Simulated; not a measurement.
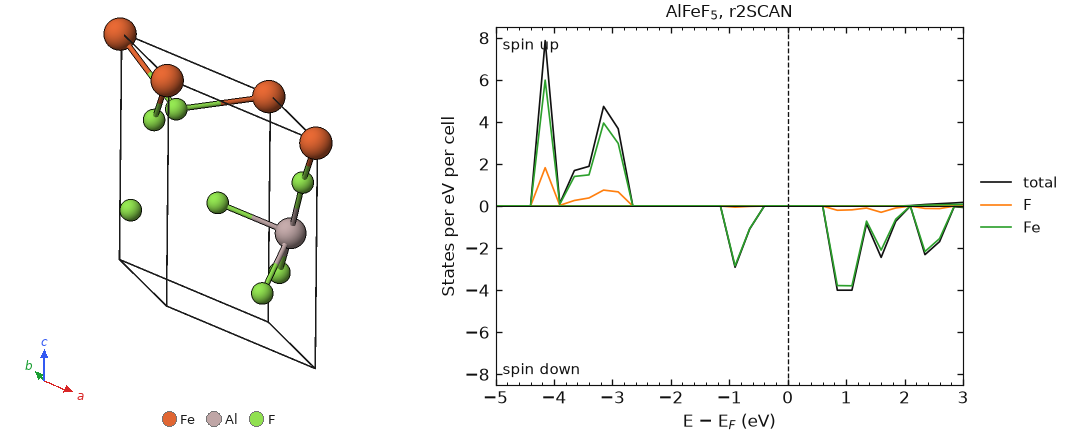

Density of states, beside the structure. Energies are counted from the Fermi level. The partial curves are projected on Löwdin-orthogonalised atomic shells. Spin-down states are drawn negative.

System: AlFeF$_{5}$, space group P1, 7 atoms in the cell, a distorted cell.

```cif
data_structure
_symmetry_space_group_name_H-M 'P1'
_symmetry_Int_Tables_number 1
_cell_length_a 3.6055
_cell_length_b 5.2068
_cell_length_c 5.2163
_cell_angle_alpha 92.744
_cell_angle_beta 110.148
_cell_angle_gamma 110.016
_cell_volume 84.84
loop_
_atom_site_label
_atom_site_type_symbol
_atom_site_symmetry_multiplicity
_atom_site_Wyckoff_symbol
_atom_site_fract_x
_atom_site_fract_y
_atom_site_fract_z
_atom_site_occupancy
Fe1 Fe 1 a 0.99187 0.00794 0.98981 1
Al1 Al 1 a 0.98068 0.48608 0.49155 1
F1 F 1 a 0.99122 0.74500 0.26718 1
F2 F 1 a 0.98769 0.26195 0.76301 1
F3 F 1 a 0.48900 0.48034 0.49083 1
F4 F 1 a 0.70330 0.19744 0.20882 1
F5 F 1 a 0.30480 0.79320 0.78921 1
```

DFT with r2SCAN, PAW plane waves, spin-polarised, 6×4×4 k mesh, Fermi-Dirac smearing of 0.1 eV.

> What do the unequal spin channels mean for the moment?

The two spin channels differ: the cell has a net moment of 4.0 μB, with spin up in the majority.

Gaps of Fe, Co and Ni magnets come out somewhat low on these PAW datasets.

Run time: the run behind this (7 atoms in its input) took 1.7 min (wall time) on one thread (processor not recorded). The program was a development build.
